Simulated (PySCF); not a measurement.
# B₂BrH₄NO: NMR shifts at several levels of theory

How much do the NMR shifts of B₂BrH₄NO (`BOB(N)Br`) depend on the level of theory, and what does each level cost?

The runs use PySCF 2.14.0, with density-fitted response routines of our own; the level of theory stands in each step. All values are computed, except where a source is named. Atoms are numbered from 0 throughout.

### Step 1. The molecule as given

9 atoms, charge 0, multiplicity 1; geometry from: GFN2-xTB. The atoms were then displaced at random by about 0.01 Å, so the start is not that level's minimum.

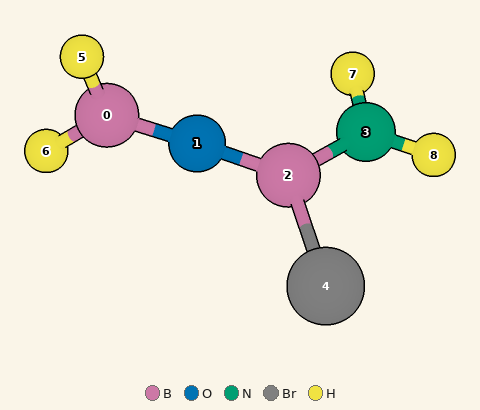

The starting geometry (boron pink, oxygen blue, nitrogen teal, bromine grey, hydrogen yellow), atoms numbered; sticks join atoms by distance.

### Step 2. Geometry optimisation at PBE0-D3(BJ)/def2-SVP

The job: settings as JSON, then the geometry in Å.

```
{"job": {"xc": "PBE0", "basis": "def2-SVP", "d3": "d3bj", "grid": 1, "shake": 0.01, "kind": "geom"}, "charge": 0, "multiplicity": 1}
B     -1.768290     0.489990     0.722100
O     -0.644220     0.129510     0.231030
B      0.455820    -0.287500    -0.327680
N      1.752880    -0.256830     0.316930
Br     0.407870    -0.980580    -2.112720
H     -2.456720    -0.259360     1.300860
H     -2.122540     1.632260     0.569890
H      1.865850     0.089240     1.250550
H      2.567170    -0.573890    -0.091320
```

Started as:

```sh
$ OMP_NUM_THREADS=1 python probes_run.py task.json out
```

This one command runs all jobs of the session in turn.

Output:

```text
step   0  E = -2755.43550717  max force = 0.073216
step   1  E = -2755.44427682  max force = 0.018342
step   2  E = -2755.44518409  max force = 0.005408
step   3  E = -2755.44558022  max force = 0.003503
step   4  E = -2755.44577403  max force = 0.001368
step   5  E = -2755.44582189  max force = 0.001293
step   6  E = -2755.44593899  max force = 0.001812
step   7  E = -2755.44598428  max force = 0.001439
step   8  E = -2755.44604933  max force = 0.001713
step   9  E = -2755.44621090  max force = 0.002742
step  10  E = -2755.44626234  max force = 0.001688
step  11  E = -2755.44634837  max force = 0.002052
step  12  E = -2755.44657316  max force = 0.003710
step  13  E = -2755.44683878  max force = 0.006195
step  14  E = -2755.44708086  max force = 0.004778
step  15  E = -2755.44747926  max force = 0.004823
step  16  E = -2755.44801796  max force = 0.004158
step  17  E = -2755.44810238  max force = 0.002222
step  18  E = -2755.44814797  max force = 0.001265
step  19  E = -2755.44819649  max force = 0.002874
step  20  E = -2755.44826979  max force = 0.003843
step  21  E = -2755.44842234  max force = 0.003584
step  22  E = -2755.44866257  max force = 0.002647
step  23  E = -2755.44885034  max force = 0.001150
step  24  E = -2755.44888432  max force = 0.001110
step  25  E = -2755.44890568  max force = 0.000248
step  26  E = -2755.44890083  max force = 0.000133
step  27  E = -2755.44890403  max force = 0.000085
optimisation converged
```

Run time: 2.1 min. Hardware: 1 thread of Arm Neoverse V1, shared host; peak memory 0.44 GiB.

The steps of the relaxation:

| step | energy from step 0 (eV) | largest force component (eV/Å) |
| --- | --- | --- |
| 0 | 0.0000 | 3.7649 |
| 1 | -0.2386 | 0.9432 |
| 2 | -0.2633 | 0.2781 |
| 3 | -0.2741 | 0.1801 |
| 4 | -0.2794 | 0.0703 |
| 5 | -0.2807 | 0.0665 |
| 6 | -0.2839 | 0.0932 |
| 7 | -0.2851 | 0.0740 |
| 8 | -0.2869 | 0.0881 |
| 9 | -0.2913 | 0.1410 |
| 10 | -0.2927 | 0.0868 |
| 11 | -0.2950 | 0.1055 |
| 12 | -0.3011 | 0.1908 |
| 13 | -0.3083 | 0.3186 |
| 14 | -0.3149 | 0.2457 |
| 15 | -0.3258 | 0.2480 |
| 16 | -0.3404 | 0.2138 |
| 17 | -0.3427 | 0.1143 |
| 18 | -0.3440 | 0.0650 |
| 19 | -0.3453 | 0.1478 |
| 20 | -0.3473 | 0.1976 |
| 21 | -0.3514 | 0.1843 |
| 22 | -0.3580 | 0.1361 |
| 23 | -0.3631 | 0.0591 |
| 24 | -0.3640 | 0.0571 |
| 25 | -0.3646 | 0.0128 |
| 26 | -0.3645 | 0.0068 |
| 27 | -0.3645 | 0.0044 |

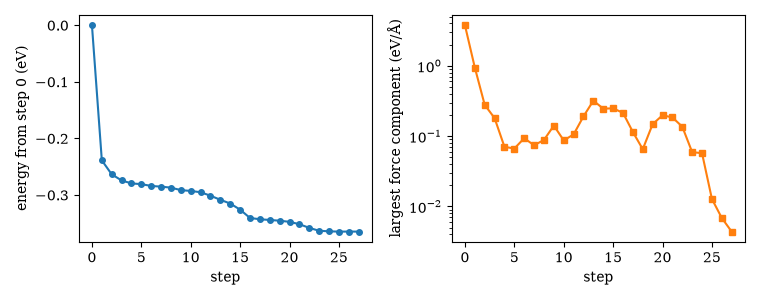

Energy and largest force along the relaxation.

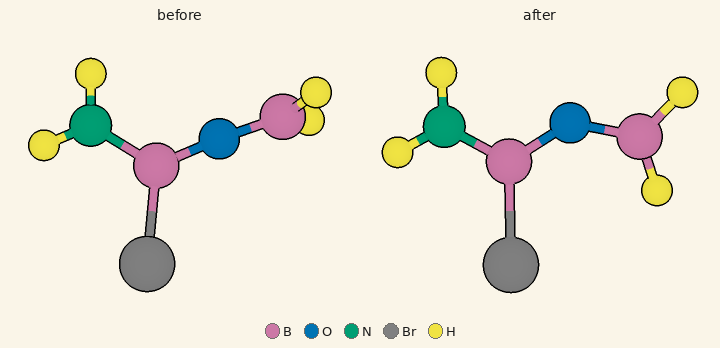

The geometry before (left) and after (right).

Close pairs (by a distance rule), those that changed most:

| bond | before (Å) | after (Å) | change (Å) |
| --- | --- | --- | --- |
| B0–O1 | 1.279 | 1.353 | +0.074 |
| O1–B2 | 1.302 | 1.373 | +0.070 |
| B2–N3 | 1.449 | 1.390 | -0.059 |
| N3–H8 | 0.965 | 1.009 | +0.045 |
| B0–H5 | 1.171 | 1.210 | +0.040 |
| B2–Br4 | 1.915 | 1.941 | +0.025 |
| N3–H7 | 1.002 | 1.012 | +0.010 |
| B0–H6 | 1.206 | 1.209 | +0.004 |

The final coordinates are the input of the step that follows.

| at the end point | value |
| --- | --- |
| point group (found at 0.08 Å tolerance) | C1 |
| rotational constants (GHz, main isotopes) | 4.663, 2.271, 1.540 |
| dipole moment (D) | 2.78 |

### Step 3. Shielding tensors: PBE0/pcSseg-2

The job: settings as JSON, then the geometry in Å.

```
{"job": {"kind": "nmr", "xc": "PBE0", "basis": "pcSseg-2", "pop": false}, "charge": 0, "multiplicity": 1}
B     -1.781016     0.600893     0.391404
O     -0.428750     0.618329     0.418410
B      0.525050    -0.229398    -0.087617
N      1.780866    -0.287474     0.505206
Br     0.161109    -1.329165    -1.644512
H     -2.374371    -0.339839    -0.085991
H     -2.352895     1.550459     0.875151
H      2.006339     0.275836     1.315258
H      2.522773    -0.883977     0.169487
```

Level: GIAO PBE0/pcSseg-2 NMR shielding, non-relativistic, gas phase.

Output:

```text
coarse grid: 37880 points
cycle   1  E = -2755.9085092514  dE = -7.398e-01  |g| = 1.142e+00  |ddm| = 2.105e+00
cycle   2  E = -2755.7850970617  dE =  1.234e-01  |g| = 1.215e+00  |ddm| = 8.422e-01
cycle   3  E = -2755.9848289454  dE = -1.997e-01  |g| = 3.414e-01  |ddm| = 6.693e-01
cycle   4  E = -2756.0051315962  dE = -2.030e-02  |g| = 6.282e-02  |ddm| = 1.698e-01
cycle   5  E = -2756.0055212394  dE = -3.896e-04  |g| = 2.424e-02  |ddm| = 3.478e-02
cycle   6  E = -2756.0056450291  dE = -1.238e-04  |g| = 3.989e-03  |ddm| = 1.368e-02
cycle   7  E = -2756.0056472189  dE = -2.190e-06  |g| = 1.275e-03  |ddm| = 2.460e-03
final grid: 79184 points
cycle   8  E = -2756.0056596961  dE =  9.585e-08  |g| = 1.480e-03  |ddm| = 2.122e-03
cycle   9  E = -2756.0056594087  dE =  2.873e-07  |g| = 1.814e-03  |ddm| = 2.174e-03
cycle  10  E = -2756.0056601985  dE = -7.897e-07  |g| = 1.847e-04  |ddm| = 1.224e-03
cycle  11  E = -2756.0056602038  dE = -5.320e-09  |g| = 1.766e-05  |ddm| = 1.068e-04
cycle  12  E = -2756.0056602039  dE = -8.185e-11  |g| = 6.378e-06  |ddm| = 2.010e-05
converged SCF energy = -2756.0056602039

GIAO shielding tensors (ppm)
atom      isotropic    diamagn.    paramagn.     s11        s22        s33       span
  0 B       47.014     193.036    -146.022     -7.375     46.890    101.528    108.903
  1 O       71.760     394.498    -322.738    -76.863    -34.259    326.401    403.264
  2 B       67.882     193.015    -125.132     42.676     75.793     85.178     42.501
  3 N      174.284     317.822    -143.539    101.451    191.642    229.759    128.308
  4 Br    2537.599    3125.336    -587.737   2233.944   2502.615   2876.238    642.294
  5 H       25.509      29.609      -4.100     22.958     24.041     29.527      6.569
  6 H       25.792      29.054      -3.262     24.933     25.886     26.558      1.624
  7 H       27.806      30.263      -2.456     22.393     24.022     37.004     14.611
  8 H       27.758      29.627      -1.869     21.653     27.257     34.365     12.712
```

Wall time 41 s (1 thread of Arm Neoverse V1, shared host); peak memory 1.1 GiB.

The references, computed at this level on geometries of the same kind, shield at (ppm): ¹H TMS 31.25, ¹⁵N NH3 261.7, ¹⁷O H2O 328.2, ¹¹B BF3·OEt2 99.1, ⁷⁹Br HBr 2592. Their shielding less the atom's gives the shift. The references are single molecules in the gas phase, so shifts against H2O, NH3, PH3, H3PO4 or CFCl3 are not on the usual liquid scales and can be off by tens of ppm. Atoms listed in one row are averaged.

| atoms | environment | σ (ppm) | δ (ppm) |
| --- | --- | --- | --- |
| H5, H6 | hydrogen on a boron bonded to O | 25.65 | 5.59 |
| H7, H8 | hydrogen on a nitrogen bonded to B | 27.78 | 3.46 |
| B0 | boron bonded to O, 2 H | 47.0 | 52.1 |
| B2 | boron bonded to Br, N, O | 67.9 | 31.2 |
| O1 | oxygen bonded to 2 B | 71.8 | 256.4 |
| N3 | nitrogen bonded to B, 2 H | 174.3 | 87.4 |
| Br4 | bromine bonded to B | 2538 | 55 |

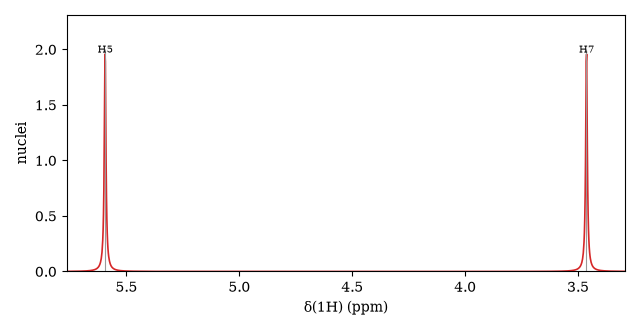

¹H lines at the computed shifts, without couplings. Lines are broadened to a width of 0.01 ppm (Lorentzian).

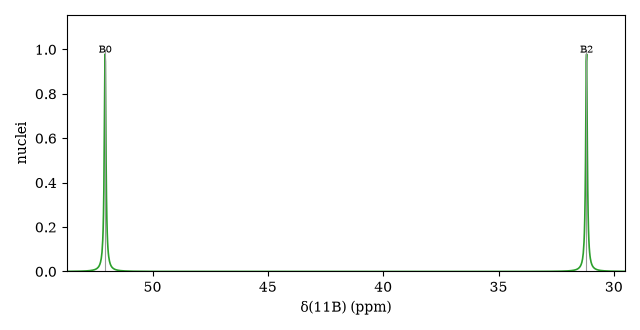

¹¹B lines at the computed shifts, without couplings. Lines are broadened to a width of 0.08 ppm (Lorentzian).

### Step 4. Nuclear shieldings: mPW1PW91/pcSseg-2

Same as in step 3 but for these lines:

```diff
@@ -1,2 +1,2 @@
-{"job": {"kind": "nmr", "xc": "PBE0", "basis": "pcSseg-2", "pop": false}, "charge": 0, "multiplicity": 1}
+{"job": {"kind": "nmr", "xc": "mPW1PW91", "basis": "pcSseg-2", "pop": false}, "charge": 0, "multiplicity": 1}
 B     -1.781016     0.600893     0.391404
```

Level: GIAO mPW1PW91/pcSseg-2 NMR shielding, non-relativistic, gas phase.

Output:

```text
coarse grid: 37880 points
cycle   1  E = -2756.5633228729  dE = -7.345e-01  |g| = 1.143e+00  |ddm| = 2.097e+00
cycle   2  E = -2756.4341354878  dE =  1.292e-01  |g| = 1.231e+00  |ddm| = 8.607e-01
cycle   3  E = -2756.6434176585  dE = -2.093e-01  |g| = 3.385e-01  |ddm| = 6.823e-01
cycle   4  E = -2756.6633037076  dE = -1.989e-02  |g| = 6.319e-02  |ddm| = 1.693e-01
cycle   5  E = -2756.6637116901  dE = -4.080e-04  |g| = 2.481e-02  |ddm| = 3.573e-02
cycle   6  E = -2756.6638410935  dE = -1.294e-04  |g| = 3.937e-03  |ddm| = 1.386e-02
cycle   7  E = -2756.6638431739  dE = -2.080e-06  |g| = 1.303e-03  |ddm| = 2.486e-03
final grid: 79184 points
cycle   8  E = -2756.6638458674  dE =  1.148e-07  |g| = 1.509e-03  |ddm| = 2.156e-03
cycle   9  E = -2756.6638455509  dE =  3.165e-07  |g| = 1.863e-03  |ddm| = 2.243e-03
cycle  10  E = -2756.6638464044  dE = -8.535e-07  |g| = 1.859e-04  |ddm| = 1.271e-03
cycle  11  E = -2756.6638464096  dE = -5.189e-09  |g| = 1.764e-05  |ddm| = 1.050e-04
cycle  12  E = -2756.6638464097  dE = -6.366e-11  |g| = 6.877e-06  |ddm| = 2.005e-05
converged SCF energy = -2756.6638464097

GIAO shielding tensors (ppm)
atom      isotropic    diamagn.    paramagn.     s11        s22        s33       span
  0 B       47.497     193.399    -145.901     -6.031     47.189    101.334    107.365
  1 O       73.451     394.503    -321.052    -73.263    -32.780    326.396    399.659
  2 B       67.769     193.157    -125.388     42.672     75.682     84.952     42.280
  3 N      173.837     317.620    -143.782    101.240    191.207    229.065    127.825
  4 Br    2534.678    3125.569    -590.892   2228.753   2498.583   2876.698    647.945
  5 H       25.600      29.701      -4.101     23.066     24.123     29.611      6.545
  6 H       25.883      29.064      -3.181     25.013     25.978     26.659      1.646
  7 H       27.870      30.298      -2.428     22.446     24.122     37.040     14.594
  8 H       27.823      29.646      -1.824     21.714     27.340     34.415     12.701
```

Run time: 52 s. Hardware: 1 thread of Arm Neoverse V1, shared host; peak memory 1.1 GiB.

In short: δ B0 51.6, B2 31.3, O1 253.6, N3 86.6, H5 5.55, H7 3.45 ppm (means over like atoms).

### Step 5. NMR shieldings: WP04/pcSseg-2

Same as in step 4 but for these lines:

```diff
@@ -1,2 +1,2 @@
-{"job": {"kind": "nmr", "xc": "mPW1PW91", "basis": "pcSseg-2", "pop": false}, "charge": 0, "multiplicity": 1}
+{"job": {"kind": "nmr", "xc": "WP04", "basis": "pcSseg-2", "pop": false}, "charge": 0, "multiplicity": 1}
 B     -1.781016     0.600893     0.391404
```

Level: GIAO WP04/pcSseg-2 NMR shielding, non-relativistic, gas phase.

Output:

```text
coarse grid: 37880 points
cycle   1  E = -2773.2445874264  dE = -6.903e-01  |g| = 1.184e+00  |ddm| = 2.027e+00
cycle   2  E = -2772.7282607668  dE =  5.163e-01  |g| = 1.913e+00  |ddm| = 1.452e+00
cycle   3  E = -2773.4291378654  dE = -7.009e-01  |g| = 3.019e-01  |ddm| = 1.136e+00
cycle   4  E = -2773.4429301869  dE = -1.379e-02  |g| = 1.679e-01  |ddm| = 2.464e-01
cycle   5  E = -2773.4479268788  dE = -4.997e-03  |g| = 2.680e-02  |ddm| = 9.009e-02
cycle   6  E = -2773.4480648427  dE = -1.380e-04  |g| = 1.455e-02  |ddm| = 2.926e-02
cycle   7  E = -2773.4480991109  dE = -3.427e-05  |g| = 2.674e-03  |ddm| = 8.810e-03
cycle   8  E = -2773.4480999907  dE = -8.799e-07  |g| = 8.244e-04  |ddm| = 1.913e-03
final grid: 79184 points
cycle   9  E = -2773.4481295721  dE =  1.626e-07  |g| = 1.240e-03  |ddm| = 2.576e-03
cycle  10  E = -2773.4481290483  dE =  5.239e-07  |g| = 1.901e-03  |ddm| = 2.313e-03
cycle  11  E = -2773.4481299902  dE = -9.420e-07  |g| = 1.292e-04  |ddm| = 1.372e-03
cycle  12  E = -2773.4481299921  dE = -1.914e-09  |g| = 2.227e-05  |ddm| = 6.353e-05
cycle  13  E = -2773.4481299922  dE = -8.413e-11  |g| = 4.053e-06  |ddm| = 1.146e-05
converged SCF energy = -2773.4481299922

GIAO shielding tensors (ppm)
atom      isotropic    diamagn.    paramagn.     s11        s22        s33       span
  0 B       45.163     192.489    -147.327     -2.821     44.174     94.135     96.956
  1 O       90.289     394.401    -304.113    -33.357    -13.976    318.200    351.556
  2 B       60.469     192.719    -132.251     35.900     68.448     77.058     41.158
  3 N      166.809     317.303    -150.494     99.140    181.669    219.618    120.478
  4 Br    2483.309    3132.734    -649.425   2148.059   2417.207   2884.660    736.601
  5 H       26.613      30.262      -3.649     24.192     25.093     30.552      6.360
  6 H       26.891      29.550      -2.659     25.936     26.966     27.772      1.836
  7 H       28.238      30.318      -2.080     22.790     24.875     37.049     14.259
  8 H       28.209      29.695      -1.487     22.125     27.953     34.549     12.424
```

Run time: 41 s. Hardware: 1 thread of Arm Neoverse V1, shared host; peak memory 1.1 GiB.

In short: δ B0 49.0, B2 33.7, O1 223.8, N3 77.9, H5 4.86, H7 3.39 ppm (means over like atoms).

### Step 6. NMR shieldings: B97-2/pcSseg-2

Same as in step 5 but for these lines:

```diff
@@ -1,2 +1,2 @@
-{"job": {"kind": "nmr", "xc": "WP04", "basis": "pcSseg-2", "pop": false}, "charge": 0, "multiplicity": 1}
+{"job": {"kind": "nmr", "xc": "B97-2", "basis": "pcSseg-2", "pop": false}, "charge": 0, "multiplicity": 1}
 B     -1.781016     0.600893     0.391404
```

Method: GIAO B97-2/pcSseg-2 NMR shielding, non-relativistic, gas phase.

Output:

```text
coarse grid: 37880 points
cycle   1  E = -2757.0348109750  dE = -7.484e-01  |g| = 1.078e+00  |ddm| = 2.094e+00
cycle   2  E = -2756.8811114895  dE =  1.537e-01  |g| = 1.235e+00  |ddm| = 9.050e-01
cycle   3  E = -2757.1157120459  dE = -2.346e-01  |g| = 3.323e-01  |ddm| = 7.213e-01
cycle   4  E = -2757.1351356485  dE = -1.942e-02  |g| = 6.677e-02  |ddm| = 1.747e-01
cycle   5  E = -2757.1357123211  dE = -5.767e-04  |g| = 2.844e-02  |ddm| = 4.275e-02
cycle   6  E = -2757.1358823814  dE = -1.701e-04  |g| = 3.770e-03  |ddm| = 1.559e-02
cycle   7  E = -2757.1358841689  dE = -1.788e-06  |g| = 1.659e-03  |ddm| = 2.878e-03
final grid: 79184 points
cycle   8  E = -2757.1358847303  dE =  4.878e-07  |g| = 2.170e-03  |ddm| = 2.827e-03
cycle   9  E = -2757.1358836880  dE =  1.042e-06  |g| = 2.964e-03  |ddm| = 3.559e-03
cycle  10  E = -2757.1358859574  dE = -2.269e-06  |g| = 2.090e-04  |ddm| = 2.067e-03
cycle  11  E = -2757.1358859634  dE = -6.048e-09  |g| = 1.917e-05  |ddm| = 1.045e-04
cycle  12  E = -2757.1358859635  dE = -7.003e-11  |g| = 7.636e-06  |ddm| = 1.649e-05
converged SCF energy = -2757.1358859635

GIAO shielding tensors (ppm)
atom      isotropic    diamagn.    paramagn.     s11        s22        s33       span
  0 B       50.853     193.392    -142.539      0.656     50.366    101.537    100.881
  1 O       82.010     394.927    -312.916    -58.252    -21.714    325.997    384.249
  2 B       69.629     193.403    -123.774     45.878     76.929     86.080     40.202
  3 N      176.321     317.812    -141.491    107.281    191.340    230.341    123.060
  4 Br    2537.025    3126.755    -589.730   2235.720   2495.371   2879.984    644.264
  5 H       25.753      29.801      -4.049     23.302     24.258     29.698      6.396
  6 H       26.045      29.121      -3.076     25.141     26.094     26.900      1.758
  7 H       27.986      30.336      -2.351     22.539     24.240     37.178     14.639
  8 H       27.953      29.661      -1.708     21.818     27.469     34.571     12.753
```

It took 42 s on 1 thread of Arm Neoverse V1, shared host; peak memory 1.1 GiB.

This run: δ B0 49.3, B2 30.5, O1 244.2, N3 83.3, H5 5.46, H7 3.39 ppm (means over like atoms).

### Step 7. Nuclear shieldings: BHandHLYP/pcSseg-2

Same as in step 6 but for these lines:

```diff
@@ -1,2 +1,2 @@
-{"job": {"kind": "nmr", "xc": "B97-2", "basis": "pcSseg-2", "pop": false}, "charge": 0, "multiplicity": 1}
+{"job": {"kind": "nmr", "xc": "BHandHLYP", "basis": "pcSseg-2", "pop": false}, "charge": 0, "multiplicity": 1}
 B     -1.781016     0.600893     0.391404
```

Level: GIAO BHandHLYP/pcSseg-2 NMR shielding, non-relativistic, gas phase.

Output:

```text
coarse grid: 37880 points
cycle   1  E = -2756.3321703077  dE = -6.730e-01  |g| = 1.008e+00  |ddm| = 2.054e+00
cycle   2  E = -2756.3239664647  dE =  8.204e-03  |g| = 8.389e-01  |ddm| = 6.258e-01
cycle   3  E = -2756.4146405700  dE = -9.067e-02  |g| = 1.841e-01  |ddm| = 3.869e-01
cycle   4  E = -2756.4202400151  dE = -5.599e-03  |g| = 3.710e-02  |ddm| = 9.063e-02
cycle   5  E = -2756.4204199726  dE = -1.800e-04  |g| = 9.524e-03  |ddm| = 2.037e-02
cycle   6  E = -2756.4204382726  dE = -1.830e-05  |g| = 2.512e-03  |ddm| = 6.393e-03
cycle   7  E = -2756.4204395170  dE = -1.244e-06  |g| = 6.554e-04  |ddm| = 1.772e-03
final grid: 79184 points
cycle   8  E = -2756.4204478806  dE = -3.163e-08  |g| = 6.051e-04  |ddm| = 9.695e-04
cycle   9  E = -2756.4204478802  dE =  3.683e-10  |g| = 6.018e-04  |ddm| = 6.403e-04
cycle  10  E = -2756.4204479524  dE = -7.216e-08  |g| = 4.653e-05  |ddm| = 3.153e-04
cycle  11  E = -2756.4204479527  dE = -3.120e-10  |g| = 7.950e-06  |ddm| = 2.560e-05
converged SCF energy = -2756.4204479527

GIAO shielding tensors (ppm)
atom      isotropic    diamagn.    paramagn.     s11        s22        s33       span
  0 B       52.062     191.029    -138.968      0.725     52.143    103.317    102.592
  1 O       91.499     395.273    -303.774    -44.500    -15.664    334.661    379.161
  2 B       70.397     191.289    -120.892     45.241     78.912     87.039     41.798
  3 N      178.201     316.977    -138.777    107.529    192.569    234.504    126.975
  4 Br    2575.613    3125.581    -549.968   2285.957   2529.445   2911.437    625.481
  5 H       25.995      29.520      -3.525     23.605     24.340     30.041      6.436
  6 H       26.251      29.228      -2.977     25.160     26.309     27.284      2.124
  7 H       28.044      30.462      -2.418     22.364     24.309     37.460     15.096
  8 H       28.025      29.866      -1.842     21.666     27.491     34.917     13.251
```

Wall time 40 s (1 thread of Arm Neoverse V1, shared host); peak memory 1.1 GiB.

Key values: δ B0 51.5, B2 33.2, O1 235.1, N3 81.6, H5 5.33, H7 3.41 ppm (means over like atoms).

### Step 8. NMR shieldings: CAM-B3LYP/pcSseg-2

Same as in step 7 but for these lines:

```diff
@@ -1,2 +1,2 @@
-{"job": {"kind": "nmr", "xc": "BHandHLYP", "basis": "pcSseg-2", "pop": false}, "charge": 0, "multiplicity": 1}
+{"job": {"kind": "nmr", "xc": "CAM-B3LYP", "basis": "pcSseg-2", "pop": false}, "charge": 0, "multiplicity": 1}
 B     -1.781016     0.600893     0.391404
```

With the program's defaults for keys left out, this is: GIAO CAM-B3LYP/pcSseg-2 NMR shielding, non-relativistic, gas phase.

Output:

```text
coarse grid: 37880 points
cycle   1  E = -2756.4662044540  dE = -6.579e-01  |g| = 1.176e+00  |ddm| = 2.068e+00
cycle   2  E = -2756.4217314009  dE =  4.447e-02  |g| = 1.086e+00  |ddm| = 7.312e-01
cycle   3  E = -2756.5669844629  dE = -1.453e-01  |g| = 2.410e-01  |ddm| = 4.856e-01
cycle   4  E = -2756.5762989408  dE = -9.314e-03  |g| = 5.345e-02  |ddm| = 1.132e-01
cycle   5  E = -2756.5766432466  dE = -3.443e-04  |g| = 1.278e-02  |ddm| = 2.560e-02
cycle   6  E = -2756.5766740233  dE = -3.078e-05  |g| = 3.601e-03  |ddm| = 8.233e-03
cycle   7  E = -2756.5766766419  dE = -2.619e-06  |g| = 9.675e-04  |ddm| = 2.652e-03
final grid: 79184 points
cycle   8  E = -2756.5766825149  dE = -6.071e-08  |g| = 9.444e-04  |ddm| = 1.296e-03
cycle   9  E = -2756.5766824961  dE =  1.881e-08  |g| = 1.002e-03  |ddm| = 9.789e-04
cycle  10  E = -2756.5766826792  dE = -1.831e-07  |g| = 9.147e-05  |ddm| = 4.894e-04
cycle  11  E = -2756.5766826805  dE = -1.276e-09  |g| = 1.532e-05  |ddm| = 4.735e-05
cycle  12  E = -2756.5766826806  dE = -7.094e-11  |g| = 6.687e-06  |ddm| = 1.913e-05
converged SCF energy = -2756.5766826806

GIAO shielding tensors (ppm)
atom      isotropic    diamagn.    paramagn.     s11        s22        s33       span
  0 B       44.215     190.931    -146.716    -12.554     44.342    100.858    113.412
  1 O       74.598     393.950    -319.351    -73.759    -32.416    329.971    403.730
  2 B       64.996     191.391    -126.395     37.766     73.798     83.425     45.659
  3 N      174.660     315.858    -141.198    102.429    189.664    231.887    129.458
  4 Br    2533.952    3125.302    -591.350   2229.997   2483.274   2888.584    658.587
  5 H       25.657      29.396      -3.739     23.078     24.119     29.775      6.697
  6 H       25.932      29.250      -3.318     24.989     26.123     26.684      1.695
  7 H       27.912      30.476      -2.564     22.512     24.146     37.078     14.566
  8 H       27.878      30.015      -2.136     21.767     27.362     34.506     12.739
```

Run time: 62 s. Hardware: 1 thread of Arm Neoverse V1, shared host; peak memory 1.3 GiB.

This run: δ B0 53.7, B2 32.9, O1 255.2, N3 87.2, H5 5.54, H7 3.44 ppm (means over like atoms).

(Part 1 of 2 ends here.)
